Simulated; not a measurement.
**CH2FNSi: geometry optimisation in Python**

What geometry does CH2FNSi take? The task is a geometry optimisation, for CH2FNSi.

Computed with an electronic-structure code through its Python package. Level of theory: Hartree-Fock/6-31G*.

## 1. The structure

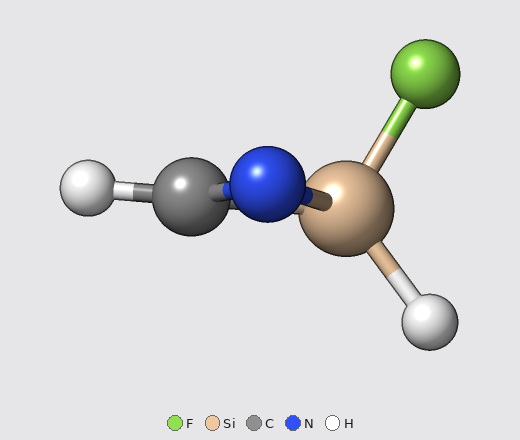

The structure that the script starts from, seen from a chosen angle (fluorine green, silicon light orange, carbon grey, nitrogen blue, hydrogen white).

The script holds or builds the structure itself.

## 2. The script

opt.py

```python
"""Relax the CH2FNSi molecule."""

import itertools
import logging
import sys

import dft as az
from ase import Atoms
from ase.data import atomic_numbers, covalent_radii
import numpy as np

logging.basicConfig(stream=sys.stdout, format="%(name)s: %(message)s")
logger = logging.getLogger("run")
logger.setLevel(logging.INFO)


def main() -> None:
    atoms = Atoms(["F", "Si", "C", "N", "H", "H"], positions=[
        (1.8852, -0.4031, -0.6103),
        (0.2851, 0.0256, -0.6835),
        (-0.49, 0.4505, 0.8165),
        (-0.4143, -0.7993, 0.7314),
        (-0.4293, -0.5191, -1.8805),
        (-0.7946, 1.1814, 1.5803),
    ])
    ch2fnsi = az.Crystal.molecule_from_ase(atoms)

    calc = ch2fnsi.calculation().basis(gaussian="6-31G*").functional("hf")
    symbols = [site.symbol for site in ch2fnsi.cartesian_sites]
    start = np.array([site.position_ang for site in ch2fnsi.cartesian_sites], dtype=float)
    def progress(event):
        if event["event"] == "relax_step":
            row = event["data"]
            logger.info(f"step {row['step']:3d}  E = {row['lagrangian_ev']:.6f} eV  largest force component {row['allowed_force_max_ev_ang']:.4f} eV/A")


    report = calc.relax(force_tolerance=0.01).session().plan().execute(on_event=progress).report
    end = np.array(report["positions_ang"])

    logger.info(f"E = {report['free_energy_ev']:.6f} eV = {report['free_energy_ev'] / 27.211386246:.7f} Ha")
    print("converged:", report["converged"], " doubts:", report["published_state_doubts"] or "none")

    # pairs closer than 1.2 times the sum of covalent radii, before or after
    radius = [covalent_radii[atomic_numbers[s]] for s in symbols]
    span = lambda where, i, j: np.linalg.norm(where[i] - where[j])
    bonded = [(i, j) for i, j in itertools.combinations(range(len(symbols)), 2) if min(span(start, i, j), span(end, i, j)) < 1.2 * (radius[i] + radius[j])]
    logger.info("pair        before    after (A)")
    for i, j in bonded:
        print(f"{symbols[i]}{i}-{symbols[j]}{j}".ljust(10), f"{span(start, i, j):8.4f} {span(end, i, j):8.4f}")
    with open("ch2fnsi_opt.xyz", "w") as handle:
        handle.write(f"{len(symbols)}\nrelaxed CH2FNSi\n")
        handle.writelines(f"{s:2s} {x:11.6f} {y:11.6f} {z:11.6f}\n" for s, (x, y, z) in zip(symbols, end))


if __name__ == "__main__":
    main()
```

## 3. The input behind the calls

The package turns the script's settings into the engine's input:

```yaml
crystal:
  periodic: [false, false, false]
  atoms:
    - { symbol: F, position_ang: [1.8852, -0.4031, -0.6103] }
    - { symbol: Si, position_ang: [0.2851, 0.0256, -0.6835] }
    - { symbol: C, position_ang: [-0.49, 0.4505, 0.8165] }
    - { symbol: "N", position_ang: [-0.4143, -0.7993, 0.7314] }
    - { symbol: H, position_ang: [-0.4293, -0.5191, -1.8805] }
    - { symbol: H, position_ang: [-0.7946, 1.1814, 1.5803] }
basis:
  gaussian:
    orbitals: "6-31G*"
hamiltonian:
  xc: hf
relax:
  f_tol: 0.01
```

## 4. Running it

Started as:

```console
$ python opt.py
```

Output:

```text
run: step   1  E = -13110.680785 eV  largest force component 3.0598 eV/A
run: step   2  E = -13111.107384 eV  largest force component 2.1706 eV/A
run: step   3  E = -13111.222997 eV  largest force component 1.7097 eV/A
run: step   4  E = -13111.335974 eV  largest force component 0.8062 eV/A
run: step   5  E = -13111.342173 eV  largest force component 0.5620 eV/A
run: step   6  E = -13111.353770 eV  largest force component 0.0944 eV/A
run: step   7  E = -13111.354225 eV  largest force component 0.0413 eV/A
run: step   8  E = -13111.354370 eV  largest force component 0.0262 eV/A
run: step   9  E = -13111.354546 eV  largest force component 0.0061 eV/A
run: E = -13111.354546 eV = -481.8333924 Ha
converged: True  doubts: none
run: pair        before    after (A)
F0-Si1       1.6582   1.5821
Si1-C2       1.7411   1.7461
Si1-N3       1.7809   1.7347
Si1-H4       1.4966   1.4538
C2-N3        1.2550   1.2815
C2-H5        1.1002   1.0790
```

Wall time 6.1 s (1 thread of AMD EPYC 9B45 (Zen 5), shared host); peak memory 0.23 GiB.

ch2fnsi_opt.xyz, as written:

```xyz
6
relaxed CH2FNSi
F     1.852420   -0.341445   -0.767878
Si    0.284512   -0.219997   -0.595065
C    -0.462772    0.495168    0.811724
N    -0.478166   -0.785459    0.856736
H    -0.317396   -0.394127   -1.906941
H    -0.836497    1.181860    1.555324
```

## 5. The run's own record

The report of the run holds:

```tsv
item	value
SCF cycles in all	82
orbitals	68
total energy (eV)	-13111.35455
```

## 6. Path of the relaxation

Relaxation path:

```
step  E - E(step 1) (eV)  largest force component (eV/Å)
   1              0.0000                          3.0598
   2             -0.4266                          2.1706
   3             -0.5422                          1.7097
   4             -0.6552                          0.8062
   5             -0.6614                          0.5621
   6             -0.6730                          0.0944
   7             -0.6734                          0.0413
   8             -0.6736                          0.0262
   9             -0.6738                          0.0061
```

Step 1 is the start.

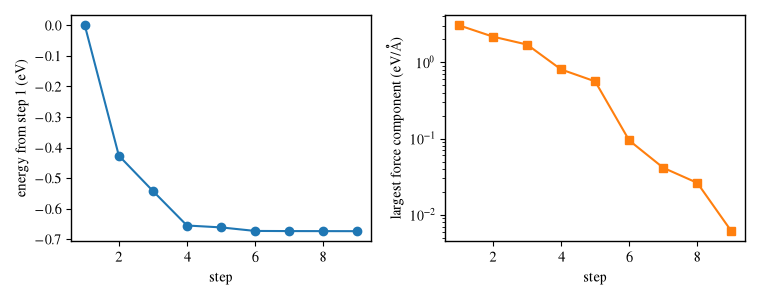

Energy and largest force along the relaxation.

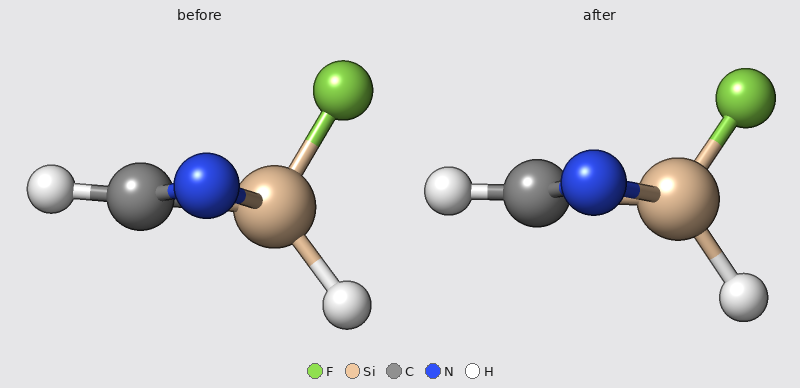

Before and after, at one scale.

Before: Bond lengths: F1–Si2 1.658 Å, Si2–C3 1.741 Å, Si2–N4 1.781 Å, C3–N4 1.255 Å, Si2–H5 1.497 Å, C3–H6 1.100 Å. Angles: F1–Si2–C3 117.0°, F1–Si2–N4 103.0°, F1–Si2–H5 113.7°, C3–Si2–N4 41.7°, C3–Si2–H5 124.4°, N4–Si2–H5 106.2°, Si2–C3–N4 70.8°, Si2–C3–H6 152.1°, N4–C3–H6 136.5°, Si2–N4–C3 67.4°.

After: Bond lengths: F1–Si2 1.582 Å, Si2–C3 1.746 Å, Si2–N4 1.735 Å, C3–N4 1.282 Å, Si2–H5 1.454 Å, C3–H6 1.079 Å. Angles: F1–Si2–C3 122.9°, F1–Si2–N4 120.1°, F1–Si2–H5 107.6°, C3–Si2–N4 43.2°, C3–Si2–H5 126.8°, N4–Si2–H5 122.3°, Si2–C3–N4 67.9°, Si2–C3–H6 164.6°, N4–C3–H6 127.4°, Si2–N4–C3 68.9°.

## 7. What came out

```
                    quantity           value
                total energy  -13111.3545 eV
               dipole moment          2.25 D
     moves of the relaxation               8
               energy gained        0.674 eV
last largest force component     0.0061 eV/Å
```

The relaxation took 8 moves; the largest shift is 0.261 Å, of atom 2 (Si). The end point is the stationary point reached from this start; no frequency run checks that it is a minimum, and the basis set is modest.
